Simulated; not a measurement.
# Molecular dynamics, with input and output: Si$_{2}$H$_{5}$Cl (part 1 of 3)

Si$_{2}$H$_{5}$Cl, computed with RKS BLYP/def2-SVP.

It belongs to a series of runs on one base structure; here: dynamics from the highest image of the converged band.

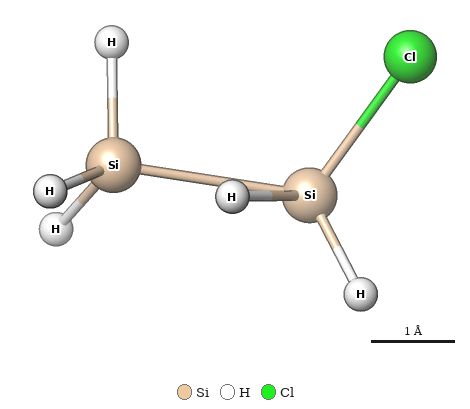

Figure 1. The structure as given in the input (ball-and-stick view, seen at a tilt). Bond lengths as drawn: Cl–Si 2.13 Å, H–Si 1.50 to 1.70 Å and Si–Si 2.43 Å.

**Input file**
```yaml
crystal:
  periodic: [false, false, false]
  atoms:
    - { symbol: Si, position_ang: [-0.469244, 0.114072, 0.232968] }
    - { symbol: Si, position_ang: [1.107423, -0.033524, 2.074254] }
    - { symbol: H, position_ang: [0.326017, -0.692097, 3.176848] }
    - { symbol: H, position_ang: [2.451769, -0.716398, 2.072857] }
    - { symbol: H, position_ang: [1.310333, 1.432059, 2.289116] }
    - { symbol: H, position_ang: [1.16728, -0.339157, 0.311615] }
    - { symbol: Cl, position_ang: [-0.200307, 1.84429, -0.971217] }
    - { symbol: H, position_ang: [-0.486571, -1.062545, -0.715642] }
basis:
  gaussian: { orbitals: def2-SVP }
hamiltonian:
  xc: blyp
md:
  timestep: 0.5
  n_steps: 200
  ensemble: nve
  temperature: 100.0
  initial_velocities: maxwell_boltzmann
  seed: 8071
```

Command:
```bash
dft run input.yaml --threads 1 --pin off --max-ram 2048MiB --backend cpu --events-out ev --progress --plain --runs-dir out
```

**Output**
```
Engine: dft, aarch64-unknown-linux-gnu
Functional definition: BLYP
  parameter beta = 0.0042
  parameter a = 0.04918
  parameter b = 0.132
  parameter c = 0.2533
  parameter d = 0.349
  exchange = b88_x(beta = beta)
  correlation = lyp_c(a = a, b = b, c = c, d = d)
877 factors; their error is unknown
mean field evaluation 1: about -28347.5218 eV, gradient 1.6e1 eV
mean field evaluation 2: about -28347.6537 eV, gradient 1.5e1 eV
mean field evaluation 4: about -28348.6516 eV, gradient 1.1e0 eV
mean field evaluation 8: about -28348.6563 eV, gradient 3.4e-2 eV
mean field evaluation 16: about -28348.5803 eV, gradient 1.5e-5 eV
mean field -28348.58030994 eV, -1041.7911110323 hartree, gradient 1.5e-5 eV, S^2 0.000000; 0 other end points of the search recorded, 0 dependent functions left out
the calculation of the forces begins
reference -28348.58064762 eV, -1041.7911234419 hartree; 25, 25 occupied and 54, 54 virtual orbitals, 877 factors
md step     0: t =     0.00 fs  T =   100.0 K  F+E_penalty+E_count = -28348.58030994 eV  E_kin = 0.077556 eV  conserved = -28348.50275394 eV  (26 SCF iters)
these checks for a lower state are left out or cut short: starts, cluster_reference, orbital_swaps, neighbouring_geometries, increment
877 factors; their error is unknown
mean field -28348.57934810 eV, -1041.7910756856 hartree, gradient 1.5e-5 eV, S^2 0.000000; 0 other end points of the search recorded, 0 dependent functions left out
the calculation of the forces begins
reference -28348.57968599 eV, -1041.7910881025 hartree; 25, 25 occupied and 54, 54 virtual orbitals, 877 factors
md step     1: t =     0.50 fs  T =    98.8 K  F+E_penalty+E_count = -28348.57934810 eV  E_kin = 0.076603 eV  conserved = -28348.50274500 eV  (29 SCF iters)
[... from here on the SCF iterations and repeated set-up lines of each step are left out, up to the last step ...]
md step     2: t =     1.00 fs  T =    95.2 K  F+E_penalty+E_count = -28348.57654585 eV  E_kin = 0.073822 eV  conserved = -28348.50272345 eV  (30 SCF iters)
md step     3: t =     1.50 fs  T =    89.7 K  F+E_penalty+E_count = -28348.57223916 eV  E_kin = 0.069546 eV  conserved = -28348.50269333 eV  (29 SCF iters)
md step     4: t =     2.00 fs  T =    82.8 K  F+E_penalty+E_count = -28348.56690813 eV  E_kin = 0.064250 eV  conserved = -28348.50265816 eV  (29 SCF iters)
md step     5: t =     2.50 fs  T =    75.4 K  F+E_penalty+E_count = -28348.56110945 eV  E_kin = 0.058486 eV  conserved = -28348.50262323 eV  (21 SCF iters)
md step     6: t =     3.00 fs  T =    68.1 K  F+E_penalty+E_count = -28348.55539996 eV  E_kin = 0.052808 eV  conserved = -28348.50259244 eV  (21 SCF iters)
md step     7: t =     3.50 fs  T =    61.5 K  F+E_penalty+E_count = -28348.55027038 eV  E_kin = 0.047701 eV  conserved = -28348.50256922 eV  (21 SCF iters)
md step     8: t =     4.00 fs  T =    56.1 K  F+E_penalty+E_count = -28348.54609010 eV  E_kin = 0.043534 eV  conserved = -28348.50255601 eV  (21 SCF iters)
md step     9: t =     4.50 fs  T =    52.2 K  F+E_penalty+E_count = -28348.54306954 eV  E_kin = 0.040516 eV  conserved = -28348.50255384 eV  (22 SCF iters)
md step    10: t =     5.00 fs  T =    49.9 K  F+E_penalty+E_count = -28348.54124332 eV  E_kin = 0.038681 eV  conserved = -28348.50256247 eV  (22 SCF iters)
md step    11: t =     5.50 fs  T =    48.9 K  F+E_penalty+E_count = -28348.54047473 eV  E_kin = 0.037894 eV  conserved = -28348.50258027 eV  (22 SCF iters)
md step    12: t =     6.00 fs  T =    48.8 K  F+E_penalty+E_count = -28348.54048187 eV  E_kin = 0.037877 eV  conserved = -28348.50260444 eV  (21 SCF iters)
md step    13: t =     6.50 fs  T =    49.3 K  F+E_penalty+E_count = -28348.54088293 eV  E_kin = 0.038252 eV  conserved = -28348.50263120 eV  (22 SCF iters)
md step    14: t =     7.00 fs  T =    49.8 K  F+E_penalty+E_count = -28348.54125655 eV  E_kin = 0.038601 eV  conserved = -28348.50265565 eV  (30 SCF iters)
md step    15: t =     7.50 fs  T =    49.7 K  F+E_penalty+E_count = -28348.54121388 eV  E_kin = 0.038539 eV  conserved = -28348.50267455 eV  (29 SCF iters)
md step    16: t =     8.00 fs  T =    48.7 K  F+E_penalty+E_count = -28348.54046416 eV  E_kin = 0.037781 eV  conserved = -28348.50268289 eV  (29 SCF iters)
md step    17: t =     8.50 fs  T =    46.7 K  F+E_penalty+E_count = -28348.53887786 eV  E_kin = 0.036198 eV  conserved = -28348.50267944 eV  (30 SCF iters)
md step    18: t =     9.00 fs  T =    43.7 K  F+E_penalty+E_count = -28348.53651744 eV  E_kin = 0.033854 eV  conserved = -28348.50266299 eV  (30 SCF iters)
md step    19: t =     9.50 fs  T =    40.0 K  F+E_penalty+E_count = -28348.53364350 eV  E_kin = 0.031007 eV  conserved = -28348.50263678 eV  (30 SCF iters)
md step    20: t =    10.00 fs  T =    36.2 K  F+E_penalty+E_count = -28348.53067493 eV  E_kin = 0.028070 eV  conserved = -28348.50260482 eV  (26 SCF iters)
md step    21: t =    10.50 fs  T =    32.9 K  F+E_penalty+E_count = -28348.52811885 eV  E_kin = 0.025546 eV  conserved = -28348.50257312 eV  (21 SCF iters)
md step    22: t =    11.00 fs  T =    30.9 K  F+E_penalty+E_count = -28348.52647465 eV  E_kin = 0.023927 eV  conserved = -28348.50254803 eV  (21 SCF iters)
md step    23: t =    11.50 fs  T =    30.4 K  F+E_penalty+E_count = -28348.52613432 eV  E_kin = 0.023599 eV  conserved = -28348.50253510 eV  (21 SCF iters)
md step    24: t =    12.00 fs  T =    31.9 K  F+E_penalty+E_count = -28348.52730007 eV  E_kin = 0.024763 eV  conserved = -28348.50253694 eV  (21 SCF iters)
md step    25: t =    12.50 fs  T =    35.3 K  F+E_penalty+E_count = -28348.52994161 eV  E_kin = 0.027388 eV  conserved = -28348.50255320 eV  (21 SCF iters)
md step    26: t =    13.00 fs  T =    40.3 K  F+E_penalty+E_count = -28348.53380089 eV  E_kin = 0.031220 eV  conserved = -28348.50258052 eV  (22 SCF iters)
md step    27: t =    13.50 fs  T =    46.2 K  F+E_penalty+E_count = -28348.53844397 eV  E_kin = 0.035830 eV  conserved = -28348.50261351 eV  (22 SCF iters)
md step    28: t =    14.00 fs  T =    52.5 K  F+E_penalty+E_count = -28348.54334597 eV  E_kin = 0.040700 eV  conserved = -28348.50264585 eV  (29 SCF iters)
md step    29: t =    14.50 fs  T =    58.4 K  F+E_penalty+E_count = -28348.54798968 eV  E_kin = 0.045318 eV  conserved = -28348.50267181 eV  (29 SCF iters)
md step    30: t =    15.00 fs  T =    63.5 K  F+E_penalty+E_count = -28348.55195596 eV  E_kin = 0.049269 eV  conserved = -28348.50268726 eV  (29 SCF iters)
md step    31: t =    15.50 fs  T =    67.4 K  F+E_penalty+E_count = -28348.55498956 eV  E_kin = 0.052299 eV  conserved = -28348.50269029 eV  (30 SCF iters)
md step    32: t =    16.00 fs  T =    70.1 K  F+E_penalty+E_count = -28348.55703096 eV  E_kin = 0.054350 eV  conserved = -28348.50268116 eV  (29 SCF iters)
md step    33: t =    16.50 fs  T =    71.6 K  F+E_penalty+E_count = -28348.55821437 eV  E_kin = 0.055551 eV  conserved = -28348.50266304 eV  (29 SCF iters)
md step    34: t =    17.00 fs  T =    72.5 K  F+E_penalty+E_count = -28348.55883171 eV  E_kin = 0.056194 eV  conserved = -28348.50263783 eV  (30 SCF iters)
md step    35: t =    17.50 fs  T =    73.1 K  F+E_penalty+E_count = -28348.55928343 eV  E_kin = 0.056674 eV  conserved = -28348.50260941 eV  (29 SCF iters)
md step    36: t =    18.00 fs  T =    74.1 K  F+E_penalty+E_count = -28348.56001482 eV  E_kin = 0.057432 eV  conserved = -28348.50258250 eV  (29 SCF iters)
md step    37: t =    18.50 fs  T =    75.9 K  F+E_penalty+E_count = -28348.56145069 eV  E_kin = 0.058890 eV  conserved = -28348.50256027 eV  (30 SCF iters)
md step    38: t =    19.00 fs  T =    79.2 K  F+E_penalty+E_count = -28348.56394120 eV  E_kin = 0.061396 eV  conserved = -28348.50254566 eV  (29 SCF iters)
md step    39: t =    19.50 fs  T =    84.0 K  F+E_penalty+E_count = -28348.56771831 eV  E_kin = 0.065178 eV  conserved = -28348.50254021 eV  (29 SCF iters)
md step    40: t =    20.00 fs  T =    90.7 K  F+E_penalty+E_count = -28348.57287066 eV  E_kin = 0.070327 eV  conserved = -28348.50254411 eV  (26 SCF iters)
md step    41: t =    20.50 fs  T =    99.0 K  F+E_penalty+E_count = -28348.57933782 eV  E_kin = 0.076781 eV  conserved = -28348.50255677 eV  (29 SCF iters)
md step    42: t =    21.00 fs  T =   108.8 K  F+E_penalty+E_count = -28348.58692295 eV  E_kin = 0.084347 eV  conserved = -28348.50257609 eV  (30 SCF iters)
md step    43: t =    21.50 fs  T =   119.6 K  F+E_penalty+E_count = -28348.59532633 eV  E_kin = 0.092727 eV  conserved = -28348.50259955 eV  (29 SCF iters)
md step    44: t =    22.00 fs  T =   131.0 K  F+E_penalty+E_count = -28348.60419192 eV  E_kin = 0.101570 eV  conserved = -28348.50262227 eV  (27 SCF iters)
md step    45: t =    22.50 fs  T =   142.5 K  F+E_penalty+E_count = -28348.61317145 eV  E_kin = 0.110531 eV  conserved = -28348.50264018 eV  (29 SCF iters)
md step    46: t =    23.00 fs  T =   153.9 K  F+E_penalty+E_count = -28348.62198978 eV  E_kin = 0.119340 eV  conserved = -28348.50264950 eV  (28 SCF iters)
md step    47: t =    23.50 fs  T =   164.9 K  F+E_penalty+E_count = -28348.63050846 eV  E_kin = 0.127861 eV  conserved = -28348.50264769 eV  (28 SCF iters)
md step    48: t =    24.00 fs  T =   175.5 K  F+E_penalty+E_count = -28348.63877230 eV  E_kin = 0.136140 eV  conserved = -28348.50263213 eV  (28 SCF iters)
md step    49: t =    24.50 fs  T =   186.2 K  F+E_penalty+E_count = -28348.64703664 eV  E_kin = 0.144432 eV  conserved = -28348.50260447 eV  (28 SCF iters)
md step    50: t =    25.00 fs  T =   197.5 K  F+E_penalty+E_count = -28348.65575317 eV  E_kin = 0.153186 eV  conserved = -28348.50256711 eV  (28 SCF iters)
md step    51: t =    25.50 fs  T =   210.2 K  F+E_penalty+E_count = -28348.66552408 eV  E_kin = 0.162999 eV  conserved = -28348.50252518 eV  (29 SCF iters)
md step    52: t =    26.00 fs  T =   225.0 K  F+E_penalty+E_count = -28348.67702049 eV  E_kin = 0.174535 eV  conserved = -28348.50248518 eV  (28 SCF iters)
md step    53: t =    26.50 fs  T =   243.0 K  F+E_penalty+E_count = -28348.69088049 eV  E_kin = 0.188427 eV  conserved = -28348.50245368 eV  (28 SCF iters)
md step    54: t =    27.00 fs  T =   264.5 K  F+E_penalty+E_count = -28348.70760639 eV  E_kin = 0.205170 eV  conserved = -28348.50243633 eV  (28 SCF iters)
md step    55: t =    27.50 fs  T =   290.2 K  F+E_penalty+E_count = -28348.72748093 eV  E_kin = 0.225045 eV  conserved = -28348.50243609 eV  (29 SCF iters)
md step    56: t =    28.00 fs  T =   319.9 K  F+E_penalty+E_count = -28348.75052246 eV  E_kin = 0.248070 eV  conserved = -28348.50245281 eV  (28 SCF iters)
md step    57: t =    28.50 fs  T =   353.3 K  F+E_penalty+E_count = -28348.77648821 eV  E_kin = 0.274005 eV  conserved = -28348.50248351 eV  (28 SCF iters)
md step    58: t =    29.00 fs  T =   389.9 K  F+E_penalty+E_count = -28348.80492362 eV  E_kin = 0.302401 eV  conserved = -28348.50252286 eV  (29 SCF iters)
md step    59: t =    29.50 fs  T =   429.0 K  F+E_penalty+E_count = -28348.83524735 eV  E_kin = 0.332683 eV  conserved = -28348.50256461 eV  (27 SCF iters)
md step    60: t =    30.00 fs  T =   469.7 K  F+E_penalty+E_count = -28348.86685206 eV  E_kin = 0.364250 eV  conserved = -28348.50260208 eV  (28 SCF iters)
md step    61: t =    30.50 fs  T =   511.3 K  F+E_penalty+E_count = -28348.89920471 eV  E_kin = 0.396573 eV  conserved = -28348.50263132 eV  (28 SCF iters)
md step    62: t =    31.00 fs  T =   553.5 K  F+E_penalty+E_count = -28348.93192238 eV  E_kin = 0.429273 eV  conserved = -28348.50264948 eV  (28 SCF iters)
md step    63: t =    31.50 fs  T =   595.9 K  F+E_penalty+E_count = -28348.96481891 eV  E_kin = 0.462164 eV  conserved = -28348.50265483 eV  (28 SCF iters)
md step    64: t =    32.00 fs  T =   638.6 K  F+E_penalty+E_count = -28348.99791996 eV  E_kin = 0.495270 eV  conserved = -28348.50264961 eV  (28 SCF iters)
md step    65: t =    32.50 fs  T =   681.8 K  F+E_penalty+E_count = -28349.03143891 eV  E_kin = 0.528803 eV  conserved = -28348.50263612 eV  (28 SCF iters)
md step    66: t =    33.00 fs  T =   726.1 K  F+E_penalty+E_count = -28349.06573237 eV  E_kin = 0.563115 eV  conserved = -28348.50261769 eV  (28 SCF iters)
md step    67: t =    33.50 fs  T =   771.9 K  F+E_penalty+E_count = -28349.10123869 eV  E_kin = 0.598640 eV  conserved = -28348.50259902 eV  (28 SCF iters)
md step    68: t =    34.00 fs  T =   819.8 K  F+E_penalty+E_count = -28349.13840748 eV  E_kin = 0.635823 eV  conserved = -28348.50258410 eV  (27 SCF iters)
md step    69: t =    34.50 fs  T =   870.4 K  F+E_penalty+E_count = -28349.17763326 eV  E_kin = 0.675057 eV  conserved = -28348.50257611 eV  (27 SCF iters)
md step    70: t =    35.00 fs  T =   924.0 K  F+E_penalty+E_count = -28349.21919898 eV  E_kin = 0.716621 eV  conserved = -28348.50257812 eV  (27 SCF iters)
md step    71: t =    35.50 fs  T =   980.8 K  F+E_penalty+E_count = -28349.26323135 eV  E_kin = 0.760640 eV  conserved = -28348.50259120 eV  (27 SCF iters)
md step    72: t =    36.00 fs  T =  1040.6 K  F+E_penalty+E_count = -28349.30967759 eV  E_kin = 0.807062 eV  conserved = -28348.50261575 eV  (27 SCF iters)
md step    73: t =    36.50 fs  T =  1103.3 K  F+E_penalty+E_count = -28349.35829972 eV  E_kin = 0.855649 eV  conserved = -28348.50265039 eV  (27 SCF iters)
md step    74: t =    37.00 fs  T =  1168.2 K  F+E_penalty+E_count = -28349.40869090 eV  E_kin = 0.905998 eV  conserved = -28348.50269318 eV  (27 SCF iters)
md step    75: t =    37.50 fs  T =  1234.7 K  F+E_penalty+E_count = -28349.46030798 eV  E_kin = 0.957567 eV  conserved = -28348.50274119 eV  (27 SCF iters)
md step    76: t =    38.00 fs  T =  1301.9 K  F+E_penalty+E_count = -28349.51251889 eV  E_kin = 1.009728 eV  conserved = -28348.50279053 eV  (27 SCF iters)
md step    77: t =    38.50 fs  T =  1369.1 K  F+E_penalty+E_count = -28349.56466019 eV  E_kin = 1.061823 eV  conserved = -28348.50283735 eV  (27 SCF iters)
md step    78: t =    39.00 fs  T =  1435.4 K  F+E_penalty+E_count = -28349.61609507 eV  E_kin = 1.113217 eV  conserved = -28348.50287849 eV  (26 SCF iters)
md step    79: t =    39.50 fs  T =  1500.0 K  F+E_penalty+E_count = -28349.66626298 eV  E_kin = 1.163350 eV  conserved = -28348.50291315 eV  (25 SCF iters)
md step    80: t =    40.00 fs  T =  1562.4 K  F+E_penalty+E_count = -28349.71470680 eV  E_kin = 1.211766 eV  conserved = -28348.50294041 eV  (26 SCF iters)
md step    81: t =    40.50 fs  T =  1622.2 K  F+E_penalty+E_count = -28349.76108174 eV  E_kin = 1.258120 eV  conserved = -28348.50296159 eV  (26 SCF iters)
md step    82: t =    41.00 fs  T =  1679.0 K  F+E_penalty+E_count = -28349.80513490 eV  E_kin = 1.302155 eV  conserved = -28348.50297987 eV  (26 SCF iters)
md step    83: t =    41.50 fs  T =  1732.5 K  F+E_penalty+E_count = -28349.84666088 eV  E_kin = 1.343662 eV  conserved = -28348.50299914 eV  (26 SCF iters)
md step    84: t =    42.00 fs  T =  1782.5 K  F+E_penalty+E_count = -28349.88544607 eV  E_kin = 1.382423 eV  conserved = -28348.50302284 eV  (26 SCF iters)
md step    85: t =    42.50 fs  T =  1828.6 K  F+E_penalty+E_count = -28349.92121826 eV  E_kin = 1.418165 eV  conserved = -28348.50305338 eV  (26 SCF iters)
md step    86: t =    43.00 fs  T =  1870.3 K  F+E_penalty+E_count = -28349.95361253 eV  E_kin = 1.450522 eV  conserved = -28348.50309097 eV  (26 SCF iters)
md step    87: t =    43.50 fs  T =  1907.0 K  F+E_penalty+E_count = -28349.98216645 eV  E_kin = 1.479032 eV  conserved = -28348.50313495 eV  (26 SCF iters)
md step    88: t =    44.00 fs  T =  1938.2 K  F+E_penalty+E_count = -28350.00634400 eV  E_kin = 1.503163 eV  conserved = -28348.50318125 eV  (26 SCF iters)
md step    89: t =    44.50 fs  T =  1962.9 K  F+E_penalty+E_count = -28350.02559210 eV  E_kin = 1.522367 eV  conserved = -28348.50322531 eV  (26 SCF iters)
```

The BLYP/def2-SVP dynamics run behind this (8 atoms in its input) needed 6.5 min of wall time on one thread of Arm Neoverse V2, with a peak memory of 0.14 GiB. The host was shared, so the time is rough. The program was a development build.
